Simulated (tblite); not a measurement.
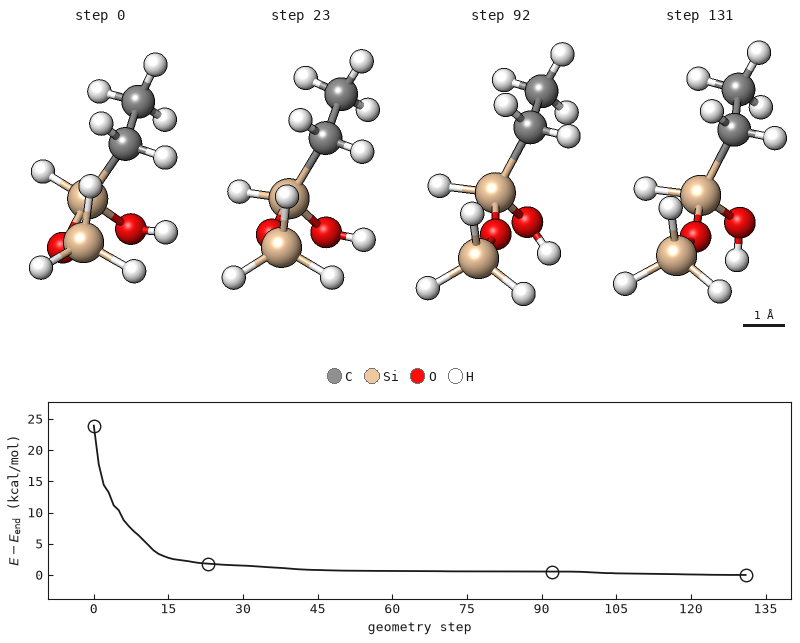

Frames of a relaxation of C$_{2}$H$_{10}$O$_{2}$Si$_{2}$, marked on the history of the run. Style: ball-and-stick. Shown from a free direction.

Level of theory: GFN2-xTB geometry optimisation, gas phase in tblite 0.8.0. 

Question: What happens along the run?

Answer: An H atom moves most after the best rigid fit: 1.10 Å. By element the largest moves are H 1.10 Å, O 0.97 Å, Si 0.48 Å, C 0.45 Å. Among the contacts that change: Si–Si 2.848 → 3.170 Å, O–Si 1.715 → 1.622 Å, O–Si 1.690 → 1.628 Å, H–O 0.984 → 0.954 Å. Among the angles between lasting bonds that change: Si–O–Si 113.9° → 155.4°, Si–O–H 106.0° → 121.1°, O–Si–H 113.8° → 104.7°. Among other motions, groups turn about O–Si by about 125°, O–Si by about 65°, O–Si by about 60°. Over 131 geometry steps the energy falls by 23.9 kcal/mol. From step 0 to 23: an H atom moves most (0.62 Å), energy −22.1 kcal/mol. From step 23 to 92: O and H atoms move most (0.63 Å), energy −1.26 kcal/mol. From step 92 to 131: an H atom moves most (0.42 Å), energy −0.55 kcal/mol.

The GFN2-xTB geometry optimisation behind this (16 atoms in its input) took 0.88 s (wall time) on one thread of Arm Neoverse V1, with a peak memory of 0.18 GiB. The host was shared, so the time is rough.
